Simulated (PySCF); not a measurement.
## Yb⁺: atomic calculation

Yb⁺, configuration 1s2 2s2 2p6 3s2 3p6 3d10 4s2 4p6 4d10 4f13 5s2 5p6 6s1 7s1, multiplicity 4. Computed at this level: unrestricted M06-L, ANO-RCC-VTZP, spin-free X2C-1e, Gaussian nucleus (PySCF).

The input:
```python
from pyscf import gto, scf, dft, mp, cc
import basis_set_exchange as bse
mol = gto.M(atom="Yb 0 0 0", charge=1, spin=3, symmetry="D2h",
            basis=gto.basis.parse(bse.get_basis("ANO-RCC-VTZP", elements=["Yb"], fmt="nwchem")),
            nucmod="G")
mf = dft.UKS(mol, xc="M06L").sfx2c1e()
mf.irrep_nelec = {'Ag': (11, 9), 'B1g': (2, 2), 'B2g': (2, 2), 'B3g': (2, 2), 'Au': (1, 1), 'B1u': (6, 6), 'B2u': (6, 6), 'B3u': (6, 5)}
mf.kernel()
```

The script is an equivalent of what the driver set up; the driver started from orbitals of its own, so the log can be shorter than this script's would be, and it computed the properties (radii, ⟨L²⟩, response) afterwards. It held the occupations shell by shell, which the script's counts by irreducible representation don't always enforce.

Hardware: 1 CPU thread, shared host.

Log (extracts):
```
damping factor = 0
level_shift factor = 0
DIIS = <class 'pyscf.scf.diis.CDIIS'>
diis_start_cycle = 1
diis_space = 10
diis_damp = 0
SCF conv_tol = 1e-09
SCF conv_tol_grad = None
number electrons alpha = 36  beta = 33
XC functionals = M06L
    Y. Zhao and D. G. Truhlar.,  J. Chem. Phys. 125, 194101 (2006)
    Y. Zhao and D. G. Truhlar.,  J. Chem. Phys. 125, 194101 (2006)
    Y. Zhao and D. G. Truhlar.,  Theor. Chem. Acc. 120, 215 (2008)
cycle= 1 E= -14058.2340421554  delta_E= -0.0171  |g|= 0.442  |ddm|= 0.205
cycle= 2 E= -14058.1721029327  delta_E= 0.0619  |g|= 1.01  |ddm|= 0.216
cycle= 3 E= -14058.25142541  delta_E= -0.0793  |g|= 0.0366  |ddm|= 0.137
cycle= 4 E= -14058.2515781534  delta_E= -0.000153  |g|= 0.00357  |ddm|= 0.00869
cycle= 5 E= -14058.2515803462  delta_E= -2.19e-06  |g|= 0.00136  |ddm|= 0.00887
cycle= 6 E= -14058.2515795419  delta_E= 8.04e-07  |g|= 0.000382  |ddm|= 0.00879
cycle= 7 E= -14058.2515794814  delta_E= 6.06e-08  |g|= 8.09e-06  |ddm|= 0.00186
cycle= 8 E= -14058.2515794814  delta_E= -4.37e-11  |g|= 3.6e-06  |ddm|= 1.95e-05
converged SCF energy = -14058.2515794814  <S^2> = 3.7507502  2S+1 = 4.0003751
```

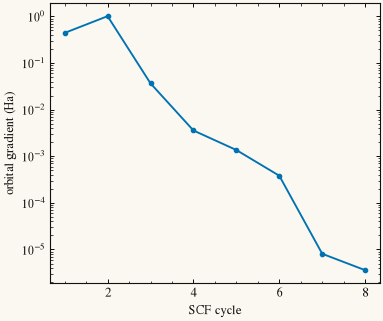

Fig. 1: Convergence: orbital gradient against the SCF cycle. The residual comes down, with one marked jump up, by a factor of about 2, at step 2. It goes from 0.44 to 3.6×10⁻⁶ in 8 steps.

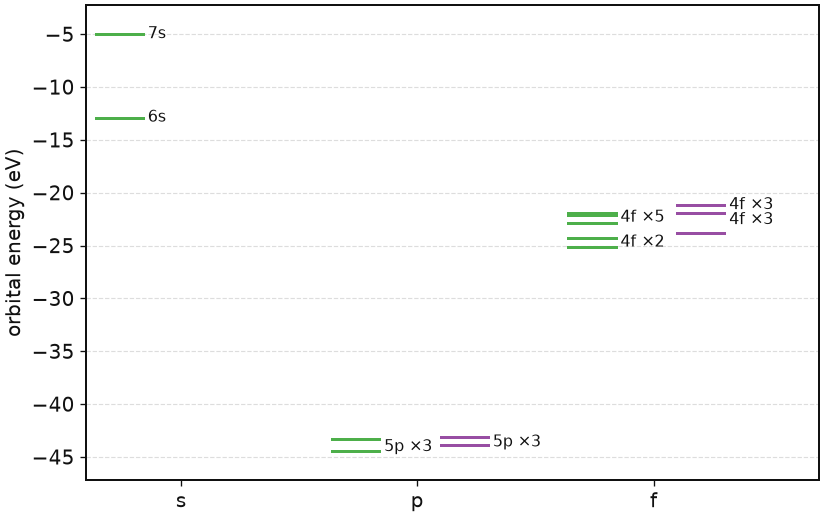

Fig. 2: Orbital energies of the mean field, from the top down to −44.5 eV, by angular momentum, α spin at the left of each column and β at the right; ×n counts the orbitals under one label. Empty levels that the record names by l alone aren't drawn. The highest filled orbital is 7s α at −4.99 eV, the lowest empty one f β at −21.4 eV.

Key numbers:

- outcome: converged
- total energy: −14058.2516 hartree
- ⟨S²⟩: 3.751
- ⟨L²⟩: 12.01
- SCF iterations: 8
- CPU time: 9.9 s (integrals apart)

Notes:

The driver held the occupations shell by shell, and empty d and p levels lie below the filled 7s. The script shown fixes the counts by irreducible representation only, so by itself it can fall to another configuration. This is not the ground configuration of the species.
